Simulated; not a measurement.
**I(V) of Al(111) / 5.25 Å vacuum / Al(111)**

Aim: the current through Al(111) / 5.25 Å vacuum / Al(111) against voltage, with the density solved under bias.

Main program and level: unnamed code; plane-wave DFT, PBE, PAW files; density and current solved under bias between two reservoirs (Landauer), atoms on ideal sites.

## 1. Starting point

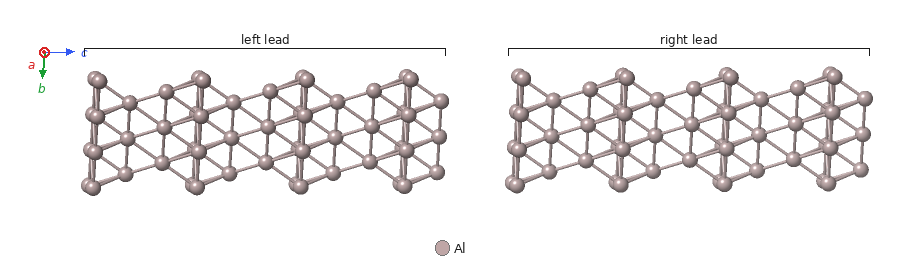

The cell as given, from the side, with the c axis across the page (aluminium light grey). 1×3×1 cells are drawn. Some periodic images of atoms are drawn too.

The cell holds 22 atoms: 22 Al. Its edges and angles: a = 2.862 Å, b = 2.862 Å, c = 65.992 Å, α = 90.0°, β = 90.0°, γ = 120.0°. It derives from Al. Regions: left lead, 11 atoms (11 Al); right lead, 11 atoms (11 Al). Vacuum lies along c.

## 2. Under bias

The density is solved on a 8×8 mesh with one point along the slab's normal, since vacuum closes the cell; the transmission takes a finer 18×18 mesh, because tunnelling weighs small parts of the zone. The current is taken at 300 K, and the energy step of 0.036 eV resolves that Fermi function; the density is filled with the wider smearing of 0.1 eV, which the coarser mesh needs. The outer part of each lead acts as a reservoir.

Input file input.yaml:

```yaml
crystal:
  lattice:
    - [2.862347037, 0.0, 0.0]
    - [-1.4311735185, 2.4788652485, 0.0]
    - [0.0, 0.0, 65.9919313834]
  atoms:
    - { symbol: Al, position: [0.0, 0.0, 0.1060735737] }
    - { symbol: Al, position: [0.3333333333, 0.6666666667, 0.1414884574] }
    - { symbol: Al, position: [0.6666666667, 0.3333333333, 0.176903341] }
    - { symbol: Al, position: [0.0, 0.0, 0.2123182246] }
    - { symbol: Al, position: [0.3333333333, 0.6666666667, 0.2477331082] }
    - { symbol: Al, position: [0.6666666667, 0.3333333333, 0.2831479918] }
    - { symbol: Al, position: [0.0, 0.0, 0.3185628754] }
    - { symbol: Al, position: [0.3333333333, 0.6666666667, 0.353977759] }
    - { symbol: Al, position: [0.6666666667, 0.3333333333, 0.3893926426] }
    - { symbol: Al, position: [0.0, 0.0, 0.4248075262] }
    - { symbol: Al, position: [0.3333333333, 0.6666666667, 0.4602224098] }
    - { symbol: Al, position: [0.0, 0.0, 0.5397775902] }
    - { symbol: Al, position: [0.3333333333, 0.6666666667, 0.5751924738] }
    - { symbol: Al, position: [0.6666666667, 0.3333333333, 0.6106073574] }
    - { symbol: Al, position: [0.0, 0.0, 0.646022241] }
    - { symbol: Al, position: [0.3333333333, 0.6666666667, 0.6814371246] }
    - { symbol: Al, position: [0.6666666667, 0.3333333333, 0.7168520082] }
    - { symbol: Al, position: [0.0, 0.0, 0.7522668918] }
    - { symbol: Al, position: [0.3333333333, 0.6666666667, 0.7876817754] }
    - { symbol: Al, position: [0.6666666667, 0.3333333333, 0.823096659] }
    - { symbol: Al, position: [0.0, 0.0, 0.8585115426] }
    - { symbol: Al, position: [0.3333333333, 0.6666666667, 0.8939264263] }
kpoints:
  mp_grid: { grid: [8, 8, 1] }
hamiltonian:
  xc: pbe
scf:
  occupations: { method: fermi_dirac, width: 0.1 }
  max_iter: 80
output:
  current_voltage:
    leads: [[4, 5], [15, 16]]
    bias: [0.3, 0.6, 1.0, 1.5, 2.0, 2.5, 3.0]
    kmesh: [18, 18]
    de: 0.036
    electrode_ends: [10, 11]
  write_potential: true
  write_density: true
  volumetric_format: npy
  elf: true
```

On the command line:

```bash
dft run input.yaml --threads 8 --pin off --max-ram 14336MiB --backend cpu --events-out ev --progress --plain --runs-dir out
```

Numbers of over 12 decimals in the logs are rounded to 6 here.

Output:

```text
Engine: dft, aarch64-unknown-linux-gnu
Pseudopotentials: kind: paw
Pseudopotential: Al, paw, valence charge 3, recommended cutoff 420 eV (normal), Al.paw
Functional definition: PBE
  parameter kappa = 0.804
  parameter beta = 0.066725
  exchange = pbe_x(kappa = kappa, mu = beta*pi^2/3)
  correlation = pbe_c(beta = beta)
Crystal: 22 atoms, lattice volume = 468.237 Å³
Basis set: ecut = 420 eV, 9197 PW (Γ)
Bands: 55, of which v1, the nominal top of the filled ones, is band 33 counted from 1 (32 counted from 0)
Symmetry: 12 space group operations
Space group: P-3m1 (ITA 164), of the structure as read, at distance tolerance 7.8e-5 Å
k-points: 10 of 64
Non-local potential: Al, projectors of the file, l = 0: 2, l = 1: 2, l = 2: 1
PAW form: soft (Blöchl's): semilocal exchange-correlation on the pseudo side does not see the compensation charge
PAW one-centre angular grid: Al, 110 points (default); XC on 64 Gauss nodes
Initial density: superposition of atomic densities (neutral atoms: chi_scale 0, normalization atom), corrected by the library's trained network
Initial wavefunctions: pseudopotential atomic-orbital guess
Functional: x = pbe(κ = 0.804, μ = 0.219515), c = pbe(β = 0.066725)
SCF iter   1: F=—  HF=-11823.673897 eV  |F-HF|=—  |Δ(HF+E_count)|=         —  Δρ=1.62e-3  dr2=2.41e-1  ethr=1.77e-3  ⟨swp⟩=12.2  Hψ=3697  notcnv=0  defer=16
preconditioner: auto → LDOS  [metal: Δε(μ)=0.125 eV  Ē_g=7.052 eV  σ=0.100 eV  W_gap=0.30  n_scr=40 (ndim 8)  ℏωp=13.9 eV  f_vac=0.155  D(μ)=9.35/eV (n_scr^D=38)  β→1.0]
SCF iter   2: F=—  HF=-11823.664514 eV  |F-HF|=—  |Δ(HF+E_count)|=   9.38e-3  Δρ=5.71e-4  dr2=3.79e-3  ethr=3.65e-4  ⟨swp⟩=1.8  Hψ=665  notcnv=0  defer=33
SCF iter   3: F=—  HF=-11823.664964 eV  |F-HF|=—  |Δ(HF+E_count)|=   4.50e-4  Δρ=1.48e-4  dr2=4.27e-4  ethr=5.74e-6  ⟨swp⟩=2.6  Hψ=962  notcnv=0  defer=33
SCF iter   4: F=—  HF=-11823.664938 eV  |F-HF|=—  |Δ(HF+E_count)|=   2.59e-5  Δρ=2.89e-5  dr2=1.07e-5  ethr=6.47e-7  ⟨swp⟩=2.3  Hψ=808  notcnv=0  defer=33
SCF iter   5: F=—  HF=-11823.664943 eV  |F-HF|=—  |Δ(HF+E_count)|=   5.33e-6  Δρ=9.37e-6  dr2=1.08e-6  ethr=1.61e-8  ⟨swp⟩=2.5  Hψ=897  notcnv=0  defer=33
SCF iter   6: F=-11823.664943 eV  HF=-11823.664943 eV  |F-HF|=5.31e-9  |Δ(HF+E_count)|=   1.28e-7  Δρ=2.39e-6  dr2=5.28e-8  ethr=1.52e-10  ⟨swp⟩=32.0  Hψ=3994  notcnv=0
SCF 1 converged in 6 iterations: F = -11823.664943 eV  dr2 = 5.28e-8
  greatest PAW one-centre occupation: 0.463 electrons in one spin orbital (limit 2), on the Al atom at site 21 (counted from 0), in its partial waves of l = 0
bias +0 V, iteration  1: dr2 4.46e-1 eV, mean Fermi level 5.2388 eV
bias +0 V, iteration  2: dr2 3.17e-3 eV, mean Fermi level 5.2367 eV
bias +0 V, iteration  3: dr2 7.75e-5 eV, mean Fermi level 5.2360 eV
bias +0 V, iteration  4: dr2 4.10e-6 eV, mean Fermi level 5.2361 eV
bias +0 V, iteration  5: dr2 4.13e-7 eV, mean Fermi level 5.2360 eV
bias +0 V, iteration  6: dr2 1.22e-8 eV, mean Fermi level 5.2360 eV
bias +0.3 V, iteration  1: dr2 4.04e1 eV, mean Fermi level 5.2421 eV
bias +0.3 V, iteration  2: dr2 1.51e0 eV, mean Fermi level 5.2380 eV
bias +0.3 V, iteration  3: dr2 2.60e-2 eV, mean Fermi level 5.2354 eV
bias +0.3 V, iteration  4: dr2 4.45e-5 eV, mean Fermi level 5.2363 eV
bias +0.3 V, iteration  5: dr2 5.88e-6 eV, mean Fermi level 5.2363 eV
bias +0.3 V, iteration  6: dr2 1.33e-6 eV, mean Fermi level 5.2363 eV
bias +0.3 V, iteration  7: dr2 2.38e-7 eV, mean Fermi level 5.2364 eV
bias +0.3 V, iteration  8: dr2 1.76e-8 eV, mean Fermi level 5.2363 eV
bias +0.6 V, iteration  1: dr2 3.61e-4 eV, mean Fermi level 5.2366 eV
bias +0.6 V, iteration  2: dr2 9.81e-6 eV, mean Fermi level 5.2369 eV
bias +0.6 V, iteration  3: dr2 7.57e-7 eV, mean Fermi level 5.2369 eV
bias +0.6 V, iteration  4: dr2 7.18e-8 eV, mean Fermi level 5.2369 eV
bias +1 V, iteration  1: dr2 8.25e-4 eV, mean Fermi level 5.2376 eV
bias +1 V, iteration  2: dr2 8.17e-5 eV, mean Fermi level 5.2377 eV
bias +1 V, iteration  3: dr2 1.79e-6 eV, mean Fermi level 5.2378 eV
bias +1 V, iteration  4: dr2 2.71e-8 eV, mean Fermi level 5.2378 eV
bias +1.5 V, iteration  1: dr2 5.83e-4 eV, mean Fermi level 5.2393 eV
bias +1.5 V, iteration  2: dr2 3.85e-5 eV, mean Fermi level 5.2393 eV
bias +1.5 V, iteration  3: dr2 3.14e-6 eV, mean Fermi level 5.2391 eV
bias +1.5 V, iteration  4: dr2 9.09e-8 eV, mean Fermi level 5.2391 eV
bias +2 V, iteration  1: dr2 1.62e-3 eV, mean Fermi level 5.2397 eV
bias +2 V, iteration  2: dr2 3.51e-5 eV, mean Fermi level 5.2378 eV
bias +2 V, iteration  3: dr2 3.03e-6 eV, mean Fermi level 5.2377 eV
bias +2 V, iteration  4: dr2 1.70e-7 eV, mean Fermi level 5.2375 eV
bias +2 V, iteration  5: dr2 3.66e-8 eV, mean Fermi level 5.2375 eV
bias +2.5 V, iteration  1: dr2 1.85e-3 eV, mean Fermi level 5.2378 eV
bias +2.5 V, iteration  2: dr2 2.86e-5 eV, mean Fermi level 5.2361 eV
bias +2.5 V, iteration  3: dr2 3.82e-6 eV, mean Fermi level 5.2355 eV
bias +2.5 V, iteration  4: dr2 2.05e-7 eV, mean Fermi level 5.2352 eV
bias +2.5 V, iteration  5: dr2 2.53e-8 eV, mean Fermi level 5.2352 eV
bias +3 V, iteration  1: dr2 1.31e-3 eV, mean Fermi level 5.2356 eV
bias +3 V, iteration  2: dr2 5.04e-5 eV, mean Fermi level 5.2345 eV
bias +3 V, iteration  3: dr2 2.41e-6 eV, mean Fermi level 5.2341 eV
bias +3 V, iteration  4: dr2 7.60e-7 eV, mean Fermi level 5.2339 eV
bias +3 V, iteration  5: dr2 2.01e-7 eV, mean Fermi level 5.2339 eV
bias +3 V, iteration  6: dr2 1.92e-8 eV, mean Fermi level 5.2339 eV
transmission: 109 of 1073 steps passed
transmission: 225 of 1073 steps passed
[...]
transmission: 1073 of 1073 steps passed
WARN: The output density's exchange-correlation potential varies sharply where the density is thin. Do not read a vacuum level from v_tot or v_xc, or from such a field of the output density. On a cell that repeats whose density bears no net charge and no dipole along the vacuum's axis use v_es (v_loc + v_h of the components); under efield.dipole_correction with no amplitude use v_es + v_field, which holds any externa [...]
SCF converged after 6 iterations
Free energy (F): -11823.664943 eV
Harris-Foulkes:  -11823.664943 eV  (|F-HF|=5.31e-9)
Internal energy: -11823.359712 eV  (E = F + TS)
E sigma→0 (E₀):  -11823.512328 eV
Entropy (-TS):   -0.305231 eV (-13.874 meV/atom)
Fermi energy:    5.221610 eV
--- Per-component energies (eV) ---
  E_band       = 64.743914
  E_kinetic    = 492.239003
  E_local      = -15337.161115  (includes V_loc(G=0)·N_el)
  E_nonlocal   = 227.585229
  E_hartree    = 7696.302852
  E_xc         = -869.113027
  E_vxc        = -630.339464  (∫ρ·V_xc dr)
  E_paw        = -10280.968694  (= ΣΔE_a)
  E_vpaw       = -80.178663  (= ΣTr[D̂ρ^β])
  E_aug_tail   = -0.000049  (compensation charges beyond the density's cutoff)
  E_ewald      = 6247.756088
  E_smearing   = -0.305231  (= −TS)
  E_closure    = -0.000000  (closes the sum)
  Σ components = -11823.664943   (vs F -11823.664943, Δ=0.00e0)
--- Band table (eV; the first three rows and the last of 10) ---
  k-point 0: bands = [... 29 lower, 4.9873, 6.0669, 6.3092, 7.2863, 7.6181, 8.3917, 8.7828, 9.1281, ... 18 higher]
  k-point 1: bands = [... 29 lower, 5.3288, 6.4048, 6.6422, 7.6164, 7.9410, 8.7219, 9.1033, 9.4704, ... 18 higher]
  k-point 2: bands = [... 29 lower, 6.2141, 6.9639, 7.0526, 7.4078, 7.4742, 7.7509, 7.7524, 7.8568, ... 18 higher]
  k-point 9: bands = [... 29 lower, 4.0204, 4.1341, 4.1388, 4.1868, 4.1884, 4.4063, 4.4064, 4.6008, ... 18 higher]
--- Current–voltage curve ---
  leads      : [4, 5] from 7.00 to 30.37 and [15, 16] from 35.62 to 58.99 Å, reservoirs outside 21.87 and 44.12
  electrodes : end at 30.37 and 35.62 Å
  density    : 98 bands, filled at a thermal energy of 1.000e-1 eV; current at 300 K
  bias (V)   current (A)   every other point   every other energy   edges, levels   drop (V)   electrons moved   misfit (meV)   iterations
        +0      0.0000e0            0.0000e0             0.0000e0        0.0000e0     +0.000            0.00e0           12.2   6
      +0.3     1.0854e-6           1.0602e-6            1.0854e-6      3.1214e-11     +0.290           4.87e-3           12.8   8
      +0.6     2.2278e-6           2.2270e-6            2.2304e-6      1.0815e-10     +0.582           9.74e-3           13.0   4
        +1     3.7468e-6           3.7188e-6            3.7481e-6      1.2309e-10     +0.971           1.62e-2           13.8   4
      +1.5     5.6437e-6           5.7182e-6            5.6416e-6       1.7849e-9     +1.459           2.44e-2           15.4   4
        +2     7.5130e-6           7.5715e-6            7.5190e-6      5.2580e-11     +1.947           3.25e-2           16.2   5
      +2.5     9.5041e-6           9.4325e-6            9.5057e-6      1.2193e-10     +2.433           4.05e-2           14.8   5
        +3     1.1593e-5           1.1526e-5            1.1589e-5      7.7290e-11     +2.920           4.85e-2           14.1   6
  At 0 V the conductance is 3.8300e-6 S, 5.3978e13 S/m².
```

Elapsed: 4.1 min, on 8 threads of Arm Neoverse V1, shared host; peak memory 2.6 GiB; 28 min of CPU time.

Numbers from this step:

```yaml
free_energy: -11823.6649 eV
energy_at_zero_smearing: -11823.5123 eV
fermi_energy: 5.222 eV
conductance_at_0_v: 5.40e13 S/m²
conductance_at_0_v_per_cell: 0.04943 G₀
current_at_0p3_v: 1.09e-6 A
voltage_drop_at_0p3_v: 0.2903 V
current_at_0p6_v: 2.23e-6 A
voltage_drop_at_0p6_v: 0.5816 V
current_at_1_v: 3.75e-6 A
voltage_drop_at_1_v: 0.9715 V
current_at_1p5_v: 5.64e-6 A
voltage_drop_at_1p5_v: 1.459 V
current_at_2_v: 7.51e-6 A
voltage_drop_at_2_v: 1.947 V
current_at_2p5_v: 9.50e-6 A
```

Cell area 7.095 Å². The current through one cell, I by bias:

```csv
bias (V),"current through one cell, I (μA)"
0.00,0
0.30,1.09
0.60,2.23
1.00,3.75
1.50,5.64
2.00,7.51
2.50,9.50
3.00,11.6
```

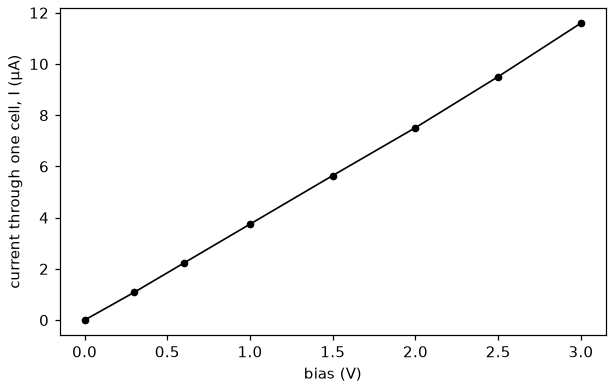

Current through one cell, I against bias.

Curves for up to five of the biases; the window between the two Fermi levels is ±V/2. The transmission per spin, zone mean by energy, zero at the mean Fermi level; read off at these points:

```csv
energy (eV),0 V,0.6 V,1.5 V,2 V,3 V
-1.750,-,-,-,-,0.0150
-1.500,-,-,-,-,0.0141
-1.250,-,-,-,0.0188,0.0179
-1.000,-,-,0.0220,0.0213,0.0207
-0.936,-,-,0.0223,0.0394,0.0210
-0.750,-,-,0.0267,0.0252,0.0258
-0.500,-,0.0332,0.0313,0.0317,0.0292
-0.250,0.0394,0.0438,0.0384,0.0394,0.0348
-0.036,0.0441,0.0718,0.0465,0.0438,0.0414
0.000,0.0463,0.0465,0.0531,0.0449,0.0424
0.036,0.0551,0.0465,0.0506,0.0462,0.0434
0.250,0.0535,0.0525,0.0576,0.0577,0.0500
0.396,-,0.0603,0.0964,0.0614,0.0561
0.432,-,0.0669,0.0606,0.0643,0.0577
0.500,-,0.0627,0.0620,0.0655,0.0606
0.750,-,-,0.0792,0.0702,0.0758
1.000,-,-,0.0831,0.0838,0.0840
1.250,-,-,-,0.101,0.0928
1.500,-,-,-,-,0.117
1.750,-,-,-,-,0.125
```

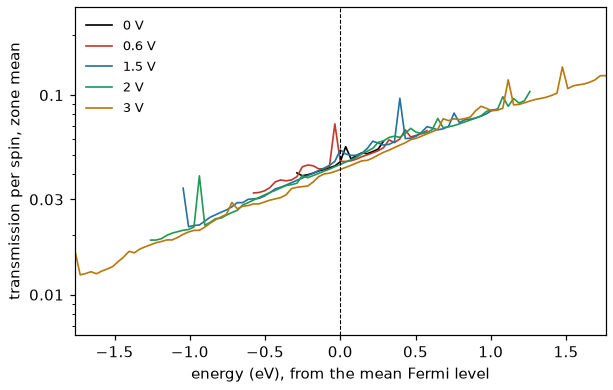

Transmission per spin, zone mean against energy.

Table of open channels of the leads at 0 V, zone mean by energy, zero at the Fermi level:

```csv
energy (eV),channels left,channels right
-0.288,1.24,1.24
-0.252,1.28,1.28
-0.216,1.28,1.28
-0.180,1.32,1.32
-0.144,1.35,1.35
-0.108,1.32,1.32
-0.072,1.32,1.32
-0.036,1.30,1.30
0.000,1.34,1.34
0.036,1.37,1.37
0.072,1.37,1.37
0.108,1.37,1.37
0.144,1.37,1.37
0.180,1.30,1.30
0.216,1.37,1.37
0.252,1.37,1.37
0.288,1.43,1.43
```

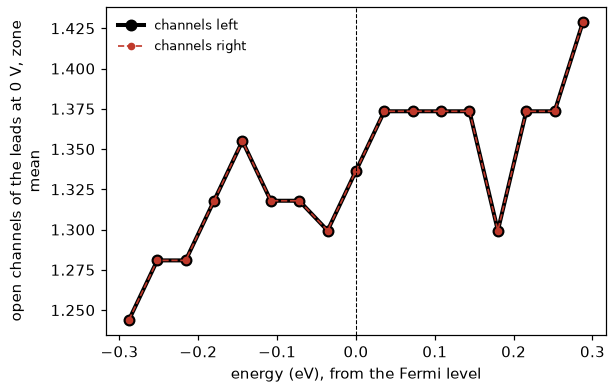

Open channels of the leads at 0 V, zone mean against energy.

The Hartree potential energy less that at 0 V, planar mean by z:

```csv
z (Å),0.3 V (eV),0.6 V (eV),1 V (eV),1.5 V (eV),2 V (eV),2.5 V (eV),3 V (eV)
0,-0.00387,-0.0103,-0.0188,-0.0288,-0.0261,-0.0202,-0.0172
10,0.149,0.300,0.501,0.750,0.999,1.24,1.49
20,0.147,0.294,0.490,0.736,0.979,1.22,1.46
30,0.146,0.292,0.486,0.731,0.974,1.21,1.45
40,-0.145,-0.290,-0.484,-0.729,-0.974,-1.22,-1.46
50,-0.147,-0.295,-0.492,-0.738,-0.988,-1.24,-1.49
60,-0.150,-0.301,-0.502,-0.750,-1.01,-1.26,-1.51
```

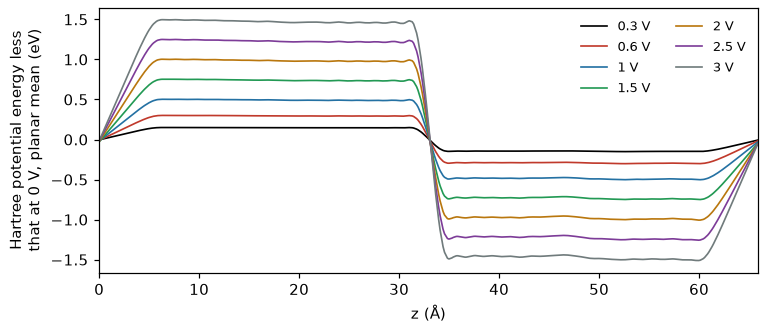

Hartree potential energy less that at 0 V, planar mean, plotted against z.

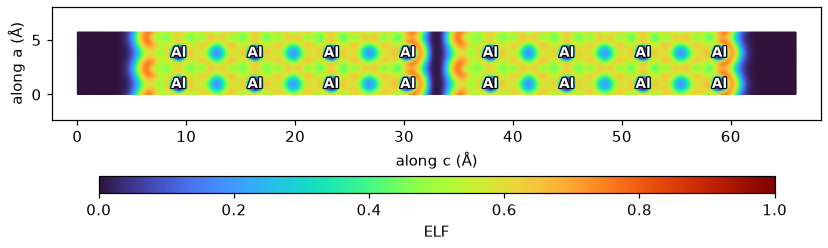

ELF in the ca plane at fractional y = 0.667, with atoms of Al within 0.2 Å of it. It is the smooth field of the valence electrons, not physical close to the nuclei.

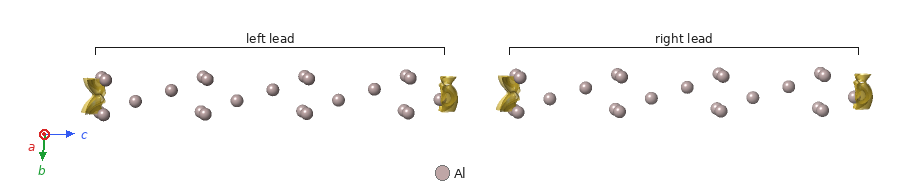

Surface of ELF = 0.68.

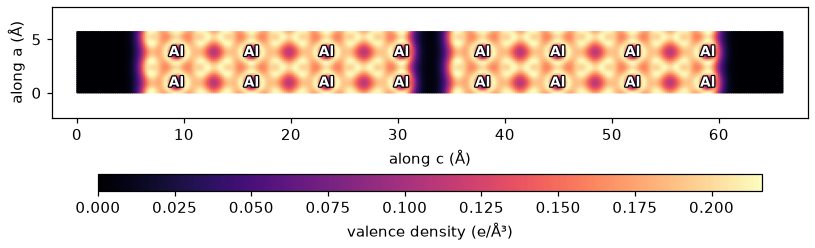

Valence density in the ca plane at fractional y = 0.667, with atoms of Al within 0.2 Å of it. It is the smooth field of the valence electrons, not physical close to the nuclei.

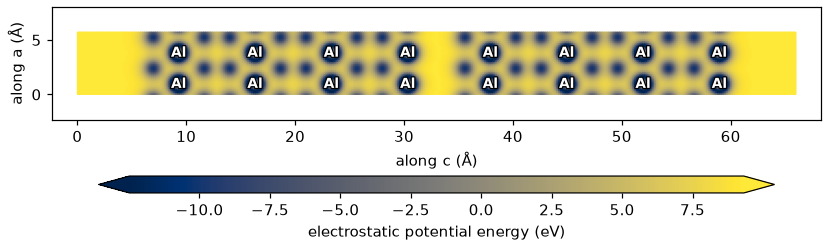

Electrostatic potential energy in the ca plane at fractional y = 0.667, with atoms of Al within 0.2 Å of it. With pseudopotentials it is smooth inside the atoms' cores, unlike the true potential.

The biased cycles converged, and the potential of a lead differs from one period to the next by at most 16 meV, within some hundredths of an eV as wanted.

By hand: at 3 V the transmission averages 0.0502 per spin between −V/2 and V/2, so I ≈ G0 T V = 7.748×10⁻⁵ S × 0.0502 × 3 V = 1.2e-5 A, against 1.2e-5 A from the program's sum.

## 3. Differences of the sweep

This step: plane-wave DFT, PBE, PAW files; density and current solved under bias between two reservoirs (Landauer), differences of the sweep.

The dI/dV by differences by bias:

```csv
bias (V),dI/dV by differences (G0 a cell)
0.15,0.0467
0.45,0.0491
0.80,0.0490
1.25,0.0490
1.75,0.0483
2.25,0.0514
2.75,0.0539
```

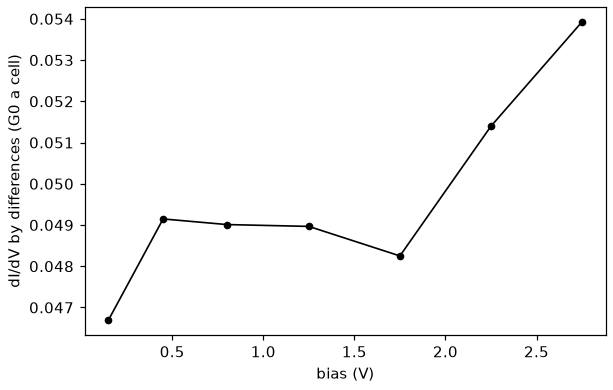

dI/dV by differences against bias.

[end of part 1 of 2]

[Logs are printed without paths, hosts, clocks, repeated set-up lines and the standing remarks that a program may print on its own settings, such as how far it seeks lower states.]

[Hosts, paths, dates, database ids (printed as entryN), source tags and the programs' standing remarks are cut or masked in the printed files.]
